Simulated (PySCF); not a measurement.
**B$_{2}$Si$_{2}$H$_{4}$O$_{6}$: geometry relaxation**

System: B$_{2}$Si$_{2}$H$_{4}$O$_{6}$, SMILES OB1OB2O[SiH2]O[SiH](O1)O2.
Method: PBE0-D3(BJ)/def2-SVP geometry optimisation, gas phase (PySCF 2.14.0).

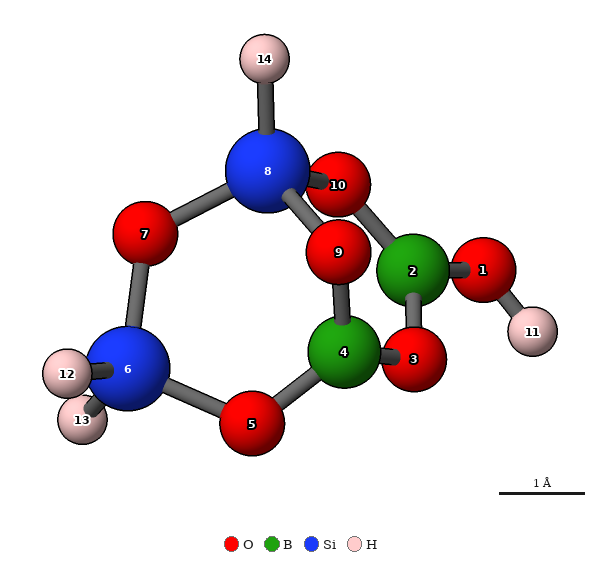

The starting structure (ball-and-stick view, seen at a tilt; atoms are numbered from 1 in the order of the input). Bond lengths as drawn: B–O 1.32 to 1.39 Å, H–O 0.93 Å, H–Si 1.43 to 1.45 Å and O–Si 1.61 to 1.67 Å.

### The input
```
{"job": {"xc": "PBE0", "basis": "def2-SVP", "d3": "d3bj", "grid": 2, "kind": "geom", "shake": 0.01}, "charge": 0, "multiplicity": 1}
O      3.165575    -0.158443    -0.395411
B      1.853899     0.078954    -0.095541
O      1.264334    -0.521516     0.995080
B     -0.000323    -0.220651     1.215130
O     -1.002809    -1.166969     1.055863
Si    -1.995212    -0.988019    -0.225639
O     -1.509096     0.353034    -1.050421
Si    -0.373533     1.378623    -0.473221
O     -0.404441     1.102667     1.172654
O      1.098972     0.878452    -0.900748
H      3.602255    -0.703909     0.223730
H     -3.318345    -0.707415     0.287010
H     -1.748900    -2.108456    -1.111007
H     -0.638853     2.769040    -0.683069
```

The first line tells a small driver script what to run in PySCF; the rest is the geometry in Å.

Launched with:
```bash
OMP_NUM_THREADS=1 python <driver script> task.json out
```

### The program's output
```
step   0  E = -1081.59993358  max force = 0.056933
step   1  E = -1081.61362414  max force = 0.010893
step   2  E = -1081.61453818  max force = 0.003917
step   3  E = -1081.61469253  max force = 0.002417
step   4  E = -1081.61483332  max force = 0.001384
step   5  E = -1081.61490523  max force = 0.001290
step   6  E = -1081.61500346  max force = 0.001699
step   7  E = -1081.61505491  max force = 0.001325
step   8  E = -1081.61507626  max force = 0.000550
step   9  E = -1081.61508012  max force = 0.000205
optimisation converged
```

### Trajectory as extended XYZ (Å, eV, eV/Å), 10 frames, from step=0 to step=9
```
14
Properties=species:S:1:pos:R:3:forces:R:3 step=0 energy=-29431.83331
O     3.1656   -0.1584   -0.3954   -1.5088   1.2637  -1.0584
B     1.8539    0.0790   -0.0955    1.3474  -0.3985  -0.1222
O     1.2643   -0.5215    0.9951    2.2014  -0.7681   0.1304
B    -0.0003   -0.2207    1.2151   -2.9276   0.0738   0.2456
O    -1.0028   -1.1670    1.0559    1.5157  -0.1170   1.4723
Si   -1.9952   -0.9880   -0.2256   -0.5401  -0.0712  -0.3242
O    -1.5091    0.3530   -1.0504    0.0019   0.6162  -0.8834
Si   -0.3735    1.3786   -0.4732   -1.2488   0.8201   0.6726
O    -0.4044    1.1027    1.1726    0.2694  -0.1401   0.4610
O     1.0990    0.8784   -0.9008    1.5077  -0.1273  -0.8716
H     3.6023   -0.7039    0.2237    0.6708  -1.0038   1.1359
H    -3.3184   -0.7074    0.2870   -0.8821  -0.2153   0.0392
H    -1.7489   -2.1085   -1.1110   -0.3062  -0.6753  -0.3967
H    -0.6389    2.7690   -0.6831   -0.1009   0.7428  -0.5005
14
Properties=species:S:1:pos:R:3:forces:R:3 step=1 energy=-29432.20585
O     3.2373   -0.1032   -0.4137    0.4636  -0.1234   0.0064
B     1.9437    0.0907   -0.1249   -0.5338   0.1156   0.1112
O     1.3467   -0.5576    0.9533   -0.0298   0.0551  -0.0764
B     0.0100   -0.2700    1.1477    0.5601   0.4531  -0.0720
O    -0.9350   -1.2245    1.0035   -0.5135  -0.3412  -0.1079
Si   -2.0111   -1.0151   -0.2884    0.0209  -0.0015   0.0083
O    -1.4817    0.3561   -1.1056    0.0226  -0.0177   0.1005
Si   -0.3371    1.4217   -0.5157    0.0877  -0.4821  -0.1187
O    -0.3515    1.0753    1.1264   -0.1616   0.0089  -0.0419
O     1.1961    0.9242   -0.9408    0.0165  -0.0308   0.0745
H     3.6630   -0.6973    0.2152   -0.0630   0.0506  -0.0722
H    -3.4084   -0.8653    0.1883    0.0527   0.1660   0.1019
H    -1.9377   -2.2082   -1.1665    0.1432   0.0441  -0.0368
H    -0.5897    2.7941   -0.9530   -0.0655   0.1034   0.1231
14
Properties=species:S:1:pos:R:3:forces:R:3 step=2 energy=-29432.23072
O     3.2594   -0.0880   -0.3966    0.0543   0.0281  -0.0322
B     1.9526    0.0997   -0.1257   -0.0729  -0.0024   0.0297
O     1.3551   -0.5543    0.9449   -0.1576  -0.0691  -0.0387
B     0.0154   -0.2812    1.1283    0.1506   0.2014   0.1001
O    -0.9446   -1.2373    0.9948   -0.0163  -0.1585  -0.0645
Si   -2.0227   -1.0152   -0.2887   -0.0322  -0.0399   0.0729
O    -1.4829    0.3391   -1.1181    0.1123   0.0399  -0.0609
Si   -0.3358    1.3964   -0.5310   -0.0485  -0.0646  -0.0950
O    -0.3630    1.0569    1.1093   -0.0399  -0.0042   0.0080
O     1.2051    0.9221   -0.9484    0.0076  -0.0301   0.0103
H     3.6736   -0.6857    0.2340   -0.0250   0.0009  -0.0017
H    -3.4022   -0.8068    0.2170    0.0304   0.0609   0.0354
H    -1.9555   -2.2063   -1.1693    0.0446   0.0234  -0.0119
H    -0.6099    2.7817   -0.9248   -0.0075   0.0142   0.0486
14
Properties=species:S:1:pos:R:3:forces:R:3 step=3 energy=-29432.23492
O     3.2563   -0.0888   -0.3926   -0.1185   0.0341  -0.0114
B     1.9451    0.0973   -0.1244    0.1243  -0.0170   0.0010
O     1.3413   -0.5613    0.9388    0.0370   0.1205   0.0269
B     0.0106   -0.2705    1.1359   -0.0535  -0.1133  -0.0875
O    -0.9329   -1.2483    0.9892   -0.0215   0.0487   0.0333
Si   -2.0109   -1.0179   -0.2900   -0.0495  -0.0456   0.0907
O    -1.4715    0.3287   -1.1313    0.0950   0.0411  -0.1002
Si   -0.3383    1.3912   -0.5392   -0.0658   0.0968  -0.0825
O    -0.3818    1.0619    1.1029    0.0731  -0.1241   0.1196
O     1.2063    0.9252   -0.9462   -0.0274   0.0125  -0.0113
H     3.6606   -0.6972    0.2330    0.0196  -0.0255   0.0306
H    -3.3774   -0.7775    0.2347   -0.0068  -0.0038  -0.0147
H    -1.9382   -2.2036   -1.1761   -0.0268  -0.0034   0.0069
H    -0.6247    2.7819   -0.9090    0.0209  -0.0210  -0.0014
14
Properties=species:S:1:pos:R:3:forces:R:3 step=4 energy=-29432.23875
O     3.2630   -0.0733   -0.3874   -0.0489  -0.0015   0.0171
B     1.9511    0.1019   -0.1226    0.0518   0.0040  -0.0160
O     1.3471   -0.5623    0.9369    0.0072  -0.0095   0.0011
B     0.0126   -0.2862    1.1272   -0.0624  -0.0106   0.0004
O    -0.9388   -1.2569    0.9863    0.0712  -0.0098  -0.0010
Si   -2.0189   -1.0162   -0.2891   -0.0352  -0.0081   0.0495
O    -1.4648    0.3214   -1.1397    0.0624  -0.0015  -0.0679
Si   -0.3370    1.3852   -0.5415   -0.0373   0.0583   0.0079
O    -0.3799    1.0452    1.1010    0.0190  -0.0137   0.0220
O     1.2097    0.9256   -0.9463   -0.0211   0.0156  -0.0178
H     3.6696   -0.6795    0.2395    0.0170  -0.0111   0.0108
H    -3.3807   -0.7540    0.2371   -0.0048  -0.0062  -0.0053
H    -1.9654   -2.2065   -1.1700   -0.0269  -0.0023   0.0014
H    -0.6231    2.7766   -0.9057    0.0080  -0.0036  -0.0022
14
Properties=species:S:1:pos:R:3:forces:R:3 step=5 energy=-29432.24071
O     3.2689   -0.0622   -0.3764    0.0110   0.0085  -0.0113
B     1.9553    0.1086   -0.1226    0.0287  -0.0143  -0.0041
O     1.3512   -0.5660    0.9300   -0.0344  -0.0348   0.0053
B     0.0150   -0.2983    1.1182   -0.0411   0.0130   0.0374
O    -0.9344   -1.2703    0.9768    0.0664  -0.0247  -0.0203
Si   -2.0232   -1.0154   -0.2886   -0.0169   0.0249   0.0069
O    -1.4550    0.3127   -1.1498    0.0262  -0.0357  -0.0243
Si   -0.3369    1.3822   -0.5437   -0.0154   0.0166   0.0550
O    -0.3813    1.0316    1.0985   -0.0120   0.0349  -0.0359
O     1.2132    0.9327   -0.9461    0.0183   0.0013  -0.0011
H     3.6732   -0.6696    0.2515   -0.0070   0.0089  -0.0087
H    -3.3771   -0.7307    0.2466   -0.0014  -0.0017   0.0021
H    -1.9979   -2.2083   -1.1669   -0.0204  -0.0006  -0.0001
H    -0.6265    2.7740   -0.9019   -0.0020   0.0037  -0.0011
14
Properties=species:S:1:pos:R:3:forces:R:3 step=6 energy=-29432.24338
O     3.2857   -0.0298   -0.3563    0.0456  -0.0333   0.0302
B     1.9677    0.1173   -0.1152   -0.0780   0.0109  -0.0120
O     1.3539   -0.5783    0.9191    0.0241  -0.0554  -0.0166
B     0.0146   -0.3251    1.1008   -0.0077   0.0068   0.0719
O    -0.9273   -1.3031    0.9515    0.0602  -0.0227  -0.0291
Si   -2.0349   -1.0117   -0.2898    0.0155   0.0723  -0.0647
O    -1.4293    0.2898   -1.1742   -0.0456  -0.0819   0.0353
Si   -0.3342    1.3705   -0.5475    0.0426  -0.0187   0.0847
O    -0.3923    1.0011    1.0922   -0.0408   0.0822  -0.0874
O     1.2254    0.9435   -0.9371    0.0140   0.0125   0.0015
H     3.6928   -0.6397    0.2681   -0.0092   0.0177  -0.0222
H    -3.3656   -0.6685    0.2691    0.0031   0.0019   0.0107
H    -2.0797   -2.2081   -1.1617   -0.0092  -0.0010   0.0005
H    -0.6321    2.7632   -0.8934   -0.0146   0.0086  -0.0027
14
Properties=species:S:1:pos:R:3:forces:R:3 step=7 energy=-29432.24478
O     3.2929   -0.0187   -0.3420    0.0430  -0.0031  -0.0113
B     1.9722    0.1230   -0.1127   -0.0435  -0.0098   0.0083
O     1.3568   -0.5853    0.9120   -0.0043  -0.0158   0.0039
B     0.0163   -0.3382    1.0926   -0.0029  -0.0158   0.0287
O    -0.9171   -1.3224    0.9318    0.0307  -0.0050  -0.0105
Si   -2.0382   -1.0082   -0.2922    0.0137   0.0605  -0.0620
O    -1.4163    0.2785   -1.1867   -0.0522  -0.0645   0.0314
Si   -0.3329    1.3654   -0.5496    0.0350  -0.0163   0.0681
O    -0.3997    0.9861    1.0872   -0.0215   0.0537  -0.0599
O     1.2322    0.9534   -0.9325    0.0220  -0.0002   0.0104
H     3.6963   -0.6322    0.2808   -0.0124   0.0115  -0.0141
H    -3.3521   -0.6348    0.2873    0.0031   0.0029   0.0086
H    -2.1255   -2.2037   -1.1619   -0.0003  -0.0016   0.0019
H    -0.6402    2.7582   -0.8884   -0.0104   0.0035  -0.0034
14
Properties=species:S:1:pos:R:3:forces:R:3 step=8 energy=-29432.24536
O     3.2950   -0.0177   -0.3401    0.0088   0.0011  -0.0074
B     1.9739    0.1227   -0.1094   -0.0156  -0.0097   0.0034
O     1.3573   -0.5877    0.9131    0.0086   0.0118   0.0084
B     0.0160   -0.3420    1.0913   -0.0015  -0.0202  -0.0024
O    -0.9126   -1.3288    0.9221    0.0086   0.0026   0.0030
Si   -2.0395   -1.0048   -0.2949   -0.0010   0.0247  -0.0283
O    -1.4128    0.2762   -1.1905   -0.0239  -0.0228   0.0091
Si   -0.3315    1.3636   -0.5486    0.0164   0.0003   0.0197
O    -0.4039    0.9822    1.0859   -0.0013   0.0099  -0.0133
O     1.2355    0.9557   -0.9278    0.0014   0.0020   0.0049
H     3.6987   -0.6332    0.2801   -0.0024  -0.0005  -0.0014
H    -3.3458   -0.6217    0.2956    0.0016   0.0027   0.0035
H    -2.1433   -2.1995   -1.1639    0.0032  -0.0010   0.0020
H    -0.6425    2.7559   -0.8873   -0.0030  -0.0008  -0.0012
14
Properties=species:S:1:pos:R:3:forces:R:3 step=9 energy=-29432.24547
O     3.2944   -0.0218   -0.3425   -0.0042   0.0010  -0.0049
B     1.9737    0.1208   -0.1088    0.0022  -0.0036   0.0020
O     1.3582   -0.5872    0.9159    0.0071   0.0106   0.0065
B     0.0164   -0.3424    1.0918   -0.0044  -0.0090  -0.0089
O    -0.9114   -1.3291    0.9191    0.0035   0.0014   0.0035
Si   -2.0400   -1.0022   -0.2962   -0.0075   0.0018  -0.0033
O    -1.4139    0.2785   -1.1903   -0.0029   0.0013  -0.0032
Si   -0.3307    1.3641   -0.5471    0.0028   0.0047  -0.0026
O    -0.4043    0.9821    1.0864    0.0044  -0.0055   0.0055
O     1.2359    0.9550   -0.9263   -0.0057   0.0004   0.0014
H     3.6983   -0.6378    0.2768    0.0011  -0.0037   0.0019
H    -3.3444   -0.6189    0.2984    0.0005   0.0018   0.0003
H    -2.1458   -2.1965   -1.1653    0.0018  -0.0001   0.0008
H    -0.6419    2.7563   -0.8864    0.0011  -0.0010   0.0008
```

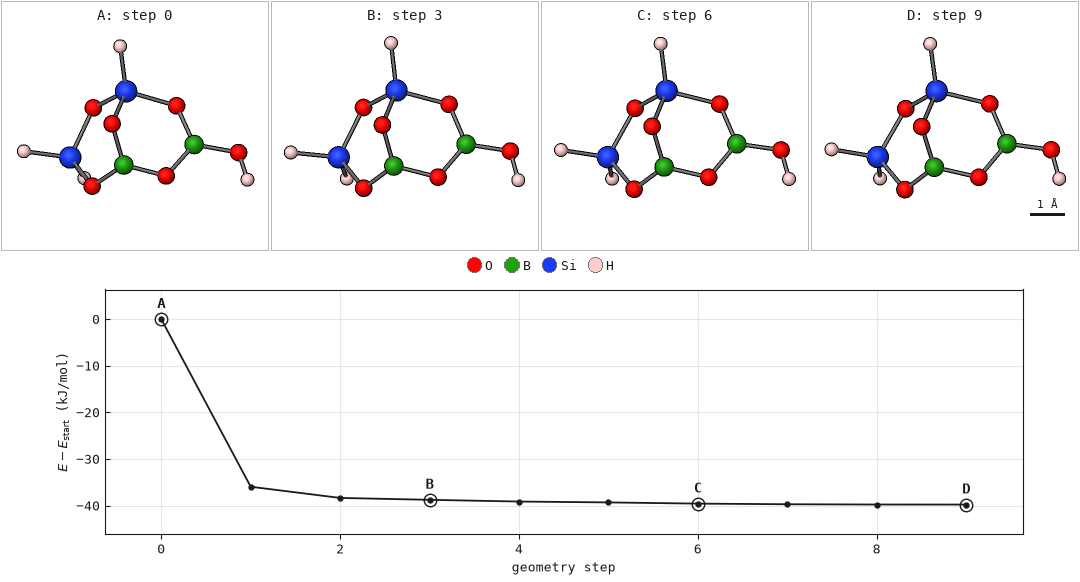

Frames of the relaxation (ball-and-stick view, seen at a tilt) above the curves, on which the letters mark them (steps are counted from 0).

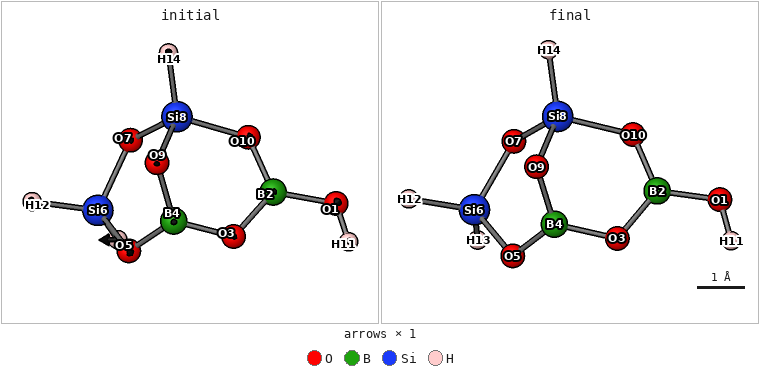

Before (left) and after (right) the relaxation, at one scale (ball-and-stick view, seen at a tilt). The black arrows give the displacements, at true length. The largest move after the best rigid fit is that of H13, 0.44 Å. By element the largest moves are H 0.44 Å, O 0.20 Å, B 0.12 Å, Si 0.07 Å. Among the contacts that change: O5–Si6 1.631 → 1.690 Å, O3–B4 1.318 → 1.375 Å, Si8–O10 1.613 → 1.663 Å, Si6–H12 1.446 → 1.484 Å. Among the angles that change: H12–Si6–H13 121.5° → 112.4°, O9–Si8–H14 107.6° → 115.6°, O7–Si6–H13 105.9° → 109.2°. The energy falls by 39.8 kJ/mol in 9 geometry steps. Largest force component: 2.9 eV/Å at the start, 0.011 eV/Å at the end. (Atoms are counted from 1 in the order of the input.)

### Key numbers

```json
{"quantity": "outcome", "value": "converged"}
{"quantity": "total energy", "value": "−1081.615080 hartree"}
{"quantity": "dipole moment", "value": "0.92 D"}
{"quantity": "point group", "value": "C1"}
{"quantity": "hardware", "value": "1 CPU thread, shared host"}
{"quantity": "wall time", "value": "3.4 min"}
{"quantity": "peak memory", "value": "0.91 GiB"}
```

Hardware used: one thread of Arm Neoverse V1. The machine was shared with other jobs.
